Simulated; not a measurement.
CH4BN···CH4

The calculation's input:

```
crystal:
  periodic: [false, false, false]
  atoms:
    - {symbol: B, position_ang: [-0.633710, -1.044513, -1.085983]}
    - {symbol: C, position_ang: [1.443361, 1.065470, 1.170350]}
    - {symbol: N, position_ang: [0.271353, -1.678408, -1.643926]}
    - {symbol: H, position_ang: [1.532218, 0.292224, 0.407666]}
    - {symbol: C, position_ang: [-1.749379, -0.255077, -0.390305]}
    - {symbol: H, position_ang: [2.435500, 1.349523, 1.520260]}
    - {symbol: H, position_ang: [0.946262, 1.939076, 0.748600]}
    - {symbol: H, position_ang: [0.860472, 0.685550, 2.009436]}
    - {symbol: H, position_ang: [0.986816, -2.191892, -2.097143]}
    - {symbol: H, position_ang: [-1.635880, 0.816116, -0.569715]}
    - {symbol: H, position_ang: [-1.725250, -0.419459, 0.689007]}
    - {symbol: H, position_ang: [-2.731765, -0.558710, -0.758146]}
basis:
  gaussian: {orbitals: def2-TZVPP}
hamiltonian: {xc: pbe0, dispersion: d4}
output: {orbitals: {seedname: orbitals}}
```

Run with:

```sh
dft run in.yaml --threads 4 --pin off --events-out ev --progress --plain --max-ram 9574MiB
```

The product side of a reaction path; geometry: PBE0-D4/def2-TZVP.

Computed with an electronic-structure code, RKS PBE0-D4/def2-TZVPP.

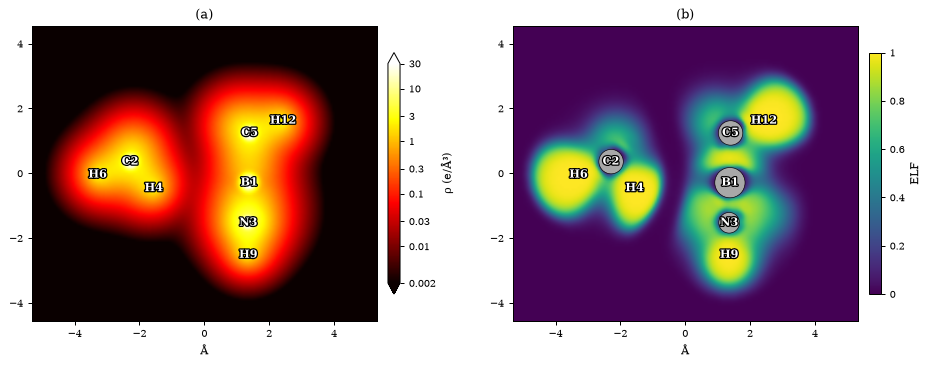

Figure 1. (a) electron density; (b) electron localisation function on the plane of atoms B1, C5 and H12. Grey discs cover the atomic cores in the ELF map.

Q: Read the bonding off the picture.

A: The section cuts through B, C, N and H sites. B1···H4 (2.95 Å): the density falls to about 0.03 e/Å³ on the way; the ELF dips to about 0 between them (a non-bonded, intermolecular contact). B–N (1.24 Å): ρ at the midpoint is about 2.5 e/Å³; the ELF peaks at about 0.80 between the atoms (a short, strongly polar bond). C–B (1.53 Å): ρ is about 1.5 e/Å³ halfway; the ELF peaks at about 0.95 between the atoms; a covalent bond. N–H (0.99 Å): ρ is about 3 e/Å³ halfway; the ELF climbs to about 1 towards the hydrogen, as it does in any bond to H: an ordinary covalent bond to hydrogen. C–H (1.09 Å): ρ is about 2 e/Å³ halfway; the ELF climbs to about 1 towards the hydrogen: an ordinary covalent bond to hydrogen.

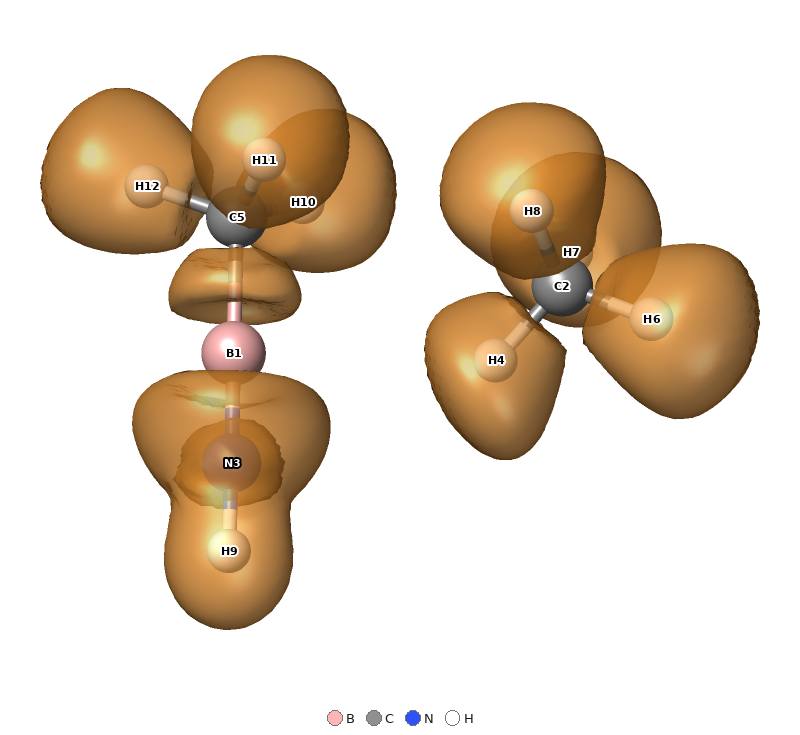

Figure 2. Isosurface of the electron localisation function at 0.75 (orange), seen at a tilt. Only the valence region is drawn (cores and ρ < 0.01 e/Å³ removed).

Q: Identify the bonds, lone pairs and shells in this picture.

A: The surface consists of one region between bonded B–C atoms (shared pairs), seven regions around hydrogen nuclei and one joined region spread over several atoms (B, H, N), in which their bonds and any lone pairs are merged.

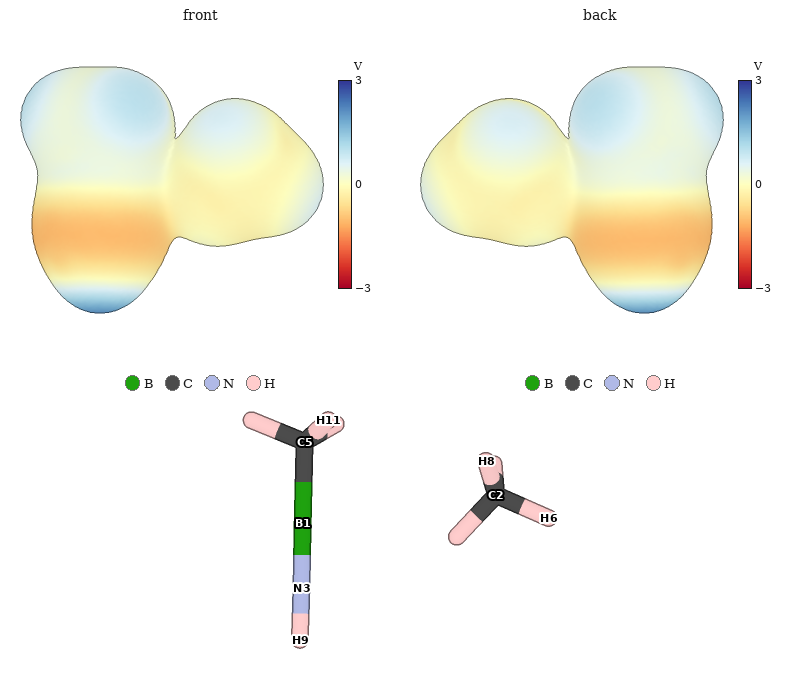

Figure 3. The molecular electrostatic potential painted on the density surface at 0.002 e/bohr³, seen from the front and from behind; the colour scale runs from red (negative) to blue (positive). The bare structure is drawn below in the same view.

Q: Describe the electrostatic potential map.

A: The most negative region (about −1.0 V, or −23 kcal/mol for a unit charge) lies over N3, the most positive (about +2.0 V, or +46 kcal/mol for a unit charge) over H9. N3 is a likely acceptor of a hydrogen bond.

The PBE0-D4/def2-TZVPP run behind this (12 atoms in its input) took 1.8 s on 4 threads of Arm Neoverse V1. The host was shared, and the program was a development build.
